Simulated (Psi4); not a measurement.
## Interaction calculation, with input and output: GeSOF$_{4}$ (part 1 of 2)

System: GeSOF$_{4}$.
Method: SAPT0/def2-SVPD, RHF (Psi4 1.11).

The geometry comes from this level: GFN2-xTB.

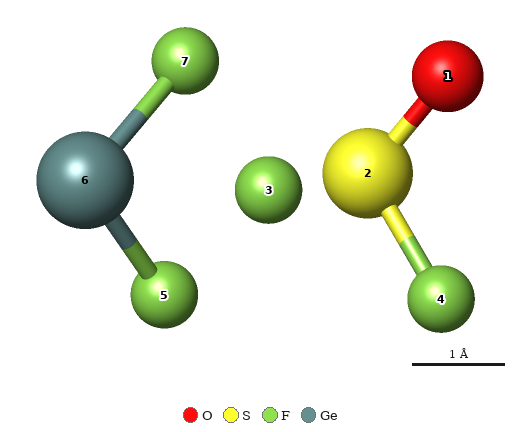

The structure (ball-and-stick view, seen at a tilt; atoms are numbered from 1 in the order of the input). Sticks mark near contacts. Bond lengths as drawn: F–Ge 1.85 to 1.90 Å, F–S 1.66 Å and O–S 1.40 Å.

### The input (f4geos.py)
```python
import psi4

psi4.set_memory(1600000000)
psi4.set_num_threads(1)
psi4.set_output_file('psi4.out', False)

molecule = psi4.geometry("""
0 1
O      1.881100    -1.071610     0.036720
S      0.572660    -0.701200     0.383560
F      0.529340     1.133720     0.272930
F      0.590810    -0.543820     2.037330
--
0 1
F     -1.967490     0.106330     0.155550
Ge    -1.299420     1.275760    -1.106530
F     -0.307020    -0.199190    -1.779550
units angstrom
symmetry c1
no_reorient
no_com
""")

psi4.set_options({
    'basis': 'def2-SVPD',
    'scf_type': 'df',
    'freeze_core': 'true',
    'screening': 'schwarz',
    'df_scf_guess': False,
    'basis_guess': '3-21G',
})

E, wfn = psi4.energy('sapt0', return_wfn=True)
print(f'total energy {E:.8f} hartree = {E * 27.211386:.5f} eV')
```

Run on 1 thread of Intel Xeon @ 2.50GHz (Skylake/Cascade Lake), 176 GiB of memory available, shared host.

Run as:
```bash
python f4geos.py
```

### What the program printed
```
Psi4 1.11 release

   => Loading Basis Set <=

    Name: DEF2-SVPD
    Role: ORBITAL
    Keyword: BASIS

   => Loading Basis Set <=

    Name: DEF2-SVPD
    Role: ORBITAL
    Keyword: BASIS

  //>>>>>>>>>>>>>>>>>>>>>>>>>>>>>>>>>>>//
  //              Dimer HF             //
  //<<<<<<<<<<<<<<<<<<<<<<<<<<<<<<<<<<<//

  //>>>>>>>>>>>>>>>>>>>>>>>>>>>>>>>>>>>//
  //       Guess SCF, 3-21G Basis      //
  //<<<<<<<<<<<<<<<<<<<<<<<<<<<<<<<<<<<//

   => Loading Basis Set <=

    Name: 3-21G
    Role: ORBITAL
    Keyword: BASIS

         ---------------------------------------------------------
                           SCF Castup computation
         ---------------------------------------------------------
                                   SCF
                              RHF Reference
                        1 Threads,   1525 MiB Core
         ---------------------------------------------------------

  ==> Geometry <==

    Molecular point group: c1
    Full point group: C1

    Geometry (in Angstrom), charge = 0, multiplicity = 1:

       Center              X                  Y                   Z               Mass
    ------------   -----------------  -----------------  -----------------  -----------------
         O            1.881100000000    -1.071610000000     0.036720000000    15.994914619570
         S            0.572660000000    -0.701200000000     0.383560000000    31.972071174400
         F            0.529340000000     1.133720000000     0.272930000000    18.998403162730
         F            0.590810000000    -0.543820000000     2.037330000000    18.998403162730
         F           -1.967490000000     0.106330000000     0.155550000000    18.998403162730
         GE          -1.299420000000     1.275760000000    -1.106530000000    73.921177761000
         F           -0.307020000000    -0.199190000000    -1.779550000000    18.998403162730

  Running in c1 symmetry.

  Rotational constants: A =      0.09685  B =      0.02877  C =      0.02628 [cm^-1]
  Rotational constants: A =   2903.37427  B =    862.50300  C =    787.88525 [MHz]
  Nuclear repulsion =  725.947872961654980

  Charge       = 0
  Multiplicity = 1
  Electrons    = 92
  Nalpha       = 46
  Nbeta        = 46

  ==> Algorithm <==

  SCF Algorithm Type is DF.
  DIIS enabled.
  MOM disabled.
  Fractional occupation disabled.
  Guess Type is SAD.
  Energy threshold   = 1.00e-08
  Density threshold  = 1.00e-08
  Integral threshold = 1.00e-12

  ==> Primary Basis <==

  Basis Set: 3-21G
    Blend: 3-21G
    Number of shells: 42
    Number of basis functions: 81
    Number of Cartesian functions: 81
    Spherical Harmonics?: false
    Max angular momentum: 2

   => Loading Basis Set <=

    Name: (3-21G AUX)
    Role: JKFIT
    Keyword: DF_BASIS_SCF

  ==> Integral Setup <==

  DFHelper Memory: AOs need 0.052 GiB; user supplied 1.118 GiB.
  SCF_SUBTYPE=INCORE selected. In-core MEM_DF algorithm will be used.
  Using in-core AOs.

  ==> MemDFJK: Density-Fitted J/K Matrices <==

    J tasked:                   Yes
    K tasked:                   Yes
    wK tasked:                   No
    Memory [MiB]:              1144
    Algorithm:                 Core
    Schwarz Cutoff:           1E-12
    Mask sparsity (%):      13.5345
    Fitting Condition:        1E-10

   => Auxiliary Basis Set <=

  Basis Set: (3-21G AUX)
    Blend: DEF2-UNIVERSAL-JKFIT
    Number of shells: 223
    Number of basis functions: 991
    Number of Cartesian functions: 991
    Spherical Harmonics?: false
    Max angular momentum: 5

  Minimum eigenvalue in the overlap matrix is 1.2728568191E-02.
  Reciprocal condition number of the overlap matrix is 3.7535413615E-03.
    Using symmetric orthogonalization.

  ==> Pre-Iterations <==

  SCF Guess: Superposition of Atomic Densities via on-the-fly atomic UHF (no occupation information).

   -------------------------
    Irrep   Nso     Nmo
   -------------------------
     A         81      81
   -------------------------
    Total      81      81
   -------------------------

  ==> Iterations <==

                           Total Energy        Delta E     RMS |[F,P]|

   @DF-RHF iter SAD: -2925.17158253680873   -2.92517e+03   0.00000e+00
   @DF-RHF iter   1: -2930.55657740144125   -5.38499e+00   1.20871e-02 DIIS/ADIIS
   @DF-RHF iter   2: -2930.83827018325292   -2.81693e-01   4.53202e-03 DIIS/ADIIS
   @DF-RHF iter   3: -2930.87796120668145   -3.96910e-02   2.25830e-03 DIIS/ADIIS
   @DF-RHF iter   4: -2930.88979036765113   -1.18292e-02   3.46238e-04 DIIS/ADIIS
   @DF-RHF iter   5: -2930.89020479087958   -4.14423e-04   1.50085e-04 DIIS/ADIIS
   @DF-RHF iter   6: -2930.89032208369508   -1.17293e-04   3.77400e-05 DIIS
   @DF-RHF iter   7: -2930.89034055139018   -1.84677e-05   1.32945e-05 DIIS
   @DF-RHF iter   8: -2930.89034249765609   -1.94627e-06   4.53494e-06 DIIS
   @DF-RHF iter   9: -2930.89034263133908   -1.33683e-07   1.57766e-06 DIIS
   @DF-RHF iter  10: -2930.89034266745966   -3.61206e-08   6.26525e-07 DIIS
   @DF-RHF iter  11: -2930.89034267390662   -6.44695e-09   1.90785e-07 DIIS
   @DF-RHF iter  12: -2930.89034267438637   -4.79758e-10   8.08579e-08 DIIS
   @DF-RHF iter  13: -2930.89034267444003   -5.36602e-11   2.17420e-08 DIIS
   @DF-RHF iter  14: -2930.89034267444686   -6.82121e-12   9.26105e-09 DIIS
  Energy and wave function converged.

  ==> Post-Iterations <==

    Orbital Energies [Eh]
    ---------------------

    Doubly Occupied:

       1A   -402.789489     2A    -91.634574     3A    -52.012201
       4A    -46.020299     5A    -46.019629     6A    -46.019124
       7A    -26.196676     8A    -26.187450     9A    -26.104226
      10A    -26.102343    11A    -20.542315    12A     -9.214880
      13A     -7.225369    14A     -6.887307    15A     -6.883364
      16A     -6.881600    17A     -5.179950    18A     -5.176445
      19A     -5.173249    20A     -1.647582    21A     -1.633612
      22A     -1.632151    23A     -1.628154    24A     -1.624690
      25A     -1.620703    26A     -1.582578    27A     -1.517048
      28A     -1.512521    29A     -1.488342    30A     -0.969212
      31A     -0.762471    32A     -0.758367    33A     -0.730437
      34A     -0.712624    35A     -0.667734    36A     -0.657361
      37A     -0.638045    38A     -0.625368    39A     -0.607658
      40A     -0.594585    41A     -0.589415    42A     -0.579124
      43A     -0.566967    44A     -0.551782    45A     -0.494300
      46A     -0.430940

    Virtual:

      47A      0.034933    48A      0.059107    49A      0.098848
      50A      0.142704    51A      0.189631    52A      0.266011
      53A      0.389683    54A      0.440660    55A      0.471420
      56A      0.490536    57A      0.579650    58A      0.653871
      59A      0.722299    60A      0.823805    61A      1.772540
      62A      1.787746    63A      1.847222    64A      2.144464
      65A      2.208771    66A      2.212322    67A      2.268556
      68A      2.280759    69A      2.307589    70A      2.345862
      71A      2.361715    72A      2.383699    73A      2.402030
      74A      2.446892    75A      2.522210    76A      3.084105
      77A      3.421355    78A      3.577663    79A      3.896531
      80A      4.119906    81A      8.667758

    Final Occupation by Irrep:
              A
    DOCC [    46 ]
    NA   [    46 ]
    NB   [    46 ]

  @DF-RHF Final Energy: -2930.89034267444686

   => Energetics <=

    Nuclear Repulsion Energy =            725.9478729616549799
    One-Electron Energy =               -5535.5279074129475703
    Two-Electron Energy =                1878.6896917768458479
    Total Energy =                      -2930.8903426744468561

Computation Completed

  //>>>>>>>>>>>>>>>>>>>>>>>>>>>>>>>>>>>//
  //                SCF                //
  //<<<<<<<<<<<<<<<<<<<<<<<<<<<<<<<<<<<//

   => Loading Basis Set <=

    Name: DEF2-SVPD
    Role: ORBITAL
    Keyword: BASIS

         ---------------------------------------------------------
                                   SCF
                              RHF Reference
                        1 Threads,   1525 MiB Core
         ---------------------------------------------------------

  ==> Primary Basis <==

  Basis Set: DEF2-SVPD
    Blend: DEF2-SVPD
    Number of shells: 70
    Number of basis functions: 180
    Number of Cartesian functions: 196
    Spherical Harmonics?: true
    Max angular momentum: 2

   => Loading Basis Set <=

    Name: (DEF2-SVPD AUX)
    Role: JKFIT
    Keyword: DF_BASIS_SCF

  Computing basis projection from 3-21G to DEF2-SVPD

  ==> Integral Setup <==

  DFHelper Memory: AOs need 0.194 GiB; user supplied 1.118 GiB.
  SCF_SUBTYPE=INCORE selected. In-core MEM_DF algorithm will be used.
  Using in-core AOs.

  ==> MemDFJK: Density-Fitted J/K Matrices <==

    J tasked:                   Yes
    K tasked:                   Yes
    wK tasked:                   No
    Memory [MiB]:              1144
    Algorithm:                 Core
    Schwarz Cutoff:           1E-12
    Mask sparsity (%):       3.8642
    Fitting Condition:        1E-10

   => Auxiliary Basis Set <=

  Basis Set: (DEF2-SVPD AUX)
    Blend: DEF2-UNIVERSAL-JKFIT
    Number of shells: 223
    Number of basis functions: 779
    Number of Cartesian functions: 991
    Spherical Harmonics?: true
    Max angular momentum: 5

  Minimum eigenvalue in the overlap matrix is 7.7322965980E-04.
  Reciprocal condition number of the overlap matrix is 9.3238123139E-05.
    Using symmetric orthogonalization.

  ==> Pre-Iterations <==

  SCF Guess: Orbitals guess was supplied from a previous computation.

   -------------------------
    Irrep   Nso     Nmo
   -------------------------
     A        180     180
   -------------------------
    Total     180     180
   -------------------------

  ==> Iterations <==

                           Total Energy        Delta E     RMS |[F,P]|

   @DF-RHF iter   0: -2944.14047237660998   -2.94414e+03   9.42460e-03
   @DF-RHF iter   1: -2944.71139398204650   -5.70922e-01   1.79067e-03 DIIS/ADIIS
   @DF-RHF iter   2: -2944.73963959637331   -2.82456e-02   8.09484e-04 DIIS/ADIIS
   @DF-RHF iter   3: -2944.74437173956676   -4.73214e-03   1.58791e-04 DIIS/ADIIS
   @DF-RHF iter   4: -2944.74497082279368   -5.99083e-04   5.54849e-05 DIIS
   @DF-RHF iter   5: -2944.74504927280486   -7.84500e-05   2.51133e-05 DIIS
   @DF-RHF iter   6: -2944.74506972072186   -2.04479e-05   9.22123e-06 DIIS
   @DF-RHF iter   7: -2944.74507376634301   -4.04562e-06   3.33536e-06 DIIS
   @DF-RHF iter   8: -2944.74507413186393   -3.65521e-07   1.38109e-06 DIIS
   @DF-RHF iter   9: -2944.74507420052078   -6.86568e-08   4.04123e-07 DIIS
   @DF-RHF iter  10: -2944.74507421126737   -1.07466e-08   1.58243e-07 DIIS
   @DF-RHF iter  11: -2944.74507421298858   -1.72122e-09   5.83256e-08 DIIS
   @DF-RHF iter  12: -2944.74507421312455   -1.35969e-10   2.37162e-08 DIIS
   @DF-RHF iter  13: -2944.74507421314684   -2.22826e-11   7.95058e-09 DIIS
  Energy and wave function converged.

  ==> Post-Iterations <==

    Final Occupation by Irrep:
              A
    DOCC [    46 ]
    NA   [    46 ]
    NB   [    46 ]

  @DF-RHF Final Energy: -2944.74507421314684

   => Energetics <=

    Nuclear Repulsion Energy =            725.9478729616549799
    One-Electron Energy =               -5550.1953544931720899
    Two-Electron Energy =                1879.5024073183703877
    Total Energy =                      -2944.7450742131468360

Computation Completed

Properties will be evaluated at   0.000000,   0.000000,   0.000000 [a0]

Properties computed using the SCF density matrix

 Multipole Moments:

 ------------------------------------------------------------------------------------
     Multipole            Electronic (a.u.)      Nuclear  (a.u.)        Total (a.u.)
 ------------------------------------------------------------------------------------

 L = 1.  Multiply by 2.5417464519 to convert [e a0] to [Debye]
 Dipole X            :         51.7330719          -52.4575122           -0.7244403
 Dipole Y            :        -47.4994568           48.1985987            0.6991419
 Dipole Z            :         42.4907023          -43.0893461           -0.5986439
 Magnitude           :                                                    1.1713188

 ------------------------------------------------------------------------------------

	total time  =          8 seconds =       0.13 minutes

  //>>>>>>>>>>>>>>>>>>>>>>>>>>>>>>>>>>>//
  //            Monomer A HF           //
  //<<<<<<<<<<<<<<<<<<<<<<<<<<<<<<<<<<<//

  //>>>>>>>>>>>>>>>>>>>>>>>>>>>>>>>>>>>//
  //       Guess SCF, 3-21G Basis      //
  //<<<<<<<<<<<<<<<<<<<<<<<<<<<<<<<<<<<//

  ==> Geometry <==

    Molecular point group: c1
    Full point group: C1

    Geometry (in Angstrom), charge = 0, multiplicity = 1:

       Center              X                  Y                   Z               Mass
    ------------   -----------------  -----------------  -----------------  -----------------
         O            1.881100000000    -1.071610000000     0.036720000000    15.994914619570
         S            0.572660000000    -0.701200000000     0.383560000000    31.972071174400
         F            0.529340000000     1.133720000000     0.272930000000    18.998403162730
         F            0.590810000000    -0.543820000000     2.037330000000    18.998403162730
      Gh(F)          -1.967490000000     0.106330000000     0.155550000000    18.998403162730
      Gh(GE)         -1.299420000000     1.275760000000    -1.106530000000    73.921177761000
      Gh(F)          -0.307020000000    -0.199190000000    -1.779550000000    18.998403162730

  Running in c1 symmetry.

  Rotational constants: A =      0.09685  B =      0.02877  C =      0.02628 [cm^-1]
  Rotational constants: A =   2903.37427  B =    862.50300  C =    787.88525 [MHz]
  Nuclear repulsion =  183.468452673024643

  Charge       = 0
  Multiplicity = 1
  Electrons    = 42
  Nalpha       = 21
  Nbeta        = 21

  ==> Iterations <==

                           Total Energy        Delta E     RMS |[F,P]|

   @DF-RHF iter SAD:  -667.03372852284610   -6.67034e+02   0.00000e+00
   @DF-RHF iter   1:  -667.47409614388630   -4.40368e-01   6.83312e-03 DIIS/ADIIS
   @DF-RHF iter   2:  -667.57521687714029   -1.01121e-01   4.92372e-03 DIIS/ADIIS
   @DF-RHF iter   3:  -667.62725100233411   -5.20341e-02   6.34485e-04 DIIS/ADIIS
   @DF-RHF iter   4:  -667.62852084103088   -1.26984e-03   3.39245e-04 DIIS/ADIIS
   @DF-RHF iter   5:  -667.62898455327115   -4.63712e-04   1.15963e-04 DIIS/ADIIS
   @DF-RHF iter   6:  -667.62908261612699   -9.80629e-05   3.63604e-05 DIIS
   @DF-RHF iter   7:  -667.62909623787164   -1.36217e-05   1.72410e-05 DIIS
   @DF-RHF iter   8:  -667.62909841778082   -2.17991e-06   3.95137e-06 DIIS
   @DF-RHF iter   9:  -667.62909865837867   -2.40598e-07   1.75213e-06 DIIS
   @DF-RHF iter  10:  -667.62909871495128   -5.65726e-08   3.64619e-07 DIIS
   @DF-RHF iter  11:  -667.62909871707154   -2.12026e-09   8.24505e-08 DIIS
   @DF-RHF iter  12:  -667.62909871714987   -7.83302e-11   2.10087e-08 DIIS
   @DF-RHF iter  13:  -667.62909871715442   -4.54747e-12   5.22902e-09 DIIS
  Energy and wave function converged.

  ==> Post-Iterations <==

    Final Occupation by Irrep:
              A
    DOCC [    21 ]
    NA   [    21 ]
    NB   [    21 ]

  @DF-RHF Final Energy:  -667.62909871715442

   => Energetics <=

    Nuclear Repulsion Energy =            183.4684526730246432
    One-Electron Energy =               -1290.3636355623220879
    Two-Electron Energy =                 439.2660841721431098
    Total Energy =                       -667.6290987171544202

Computation Completed

  //>>>>>>>>>>>>>>>>>>>>>>>>>>>>>>>>>>>//
  //                SCF                //
  //<<<<<<<<<<<<<<<<<<<<<<<<<<<<<<<<<<<//

  ==> Iterations <==

                           Total Energy        Delta E     RMS |[F,P]|
```

Time and hardware: the Psi4 run behind this (7 atoms in its input) took 32 s of wall time on one thread of Intel Xeon Platinum 8259CL (Skylake/Cascade Lake). The machine was shared with other jobs, which can slow a run.
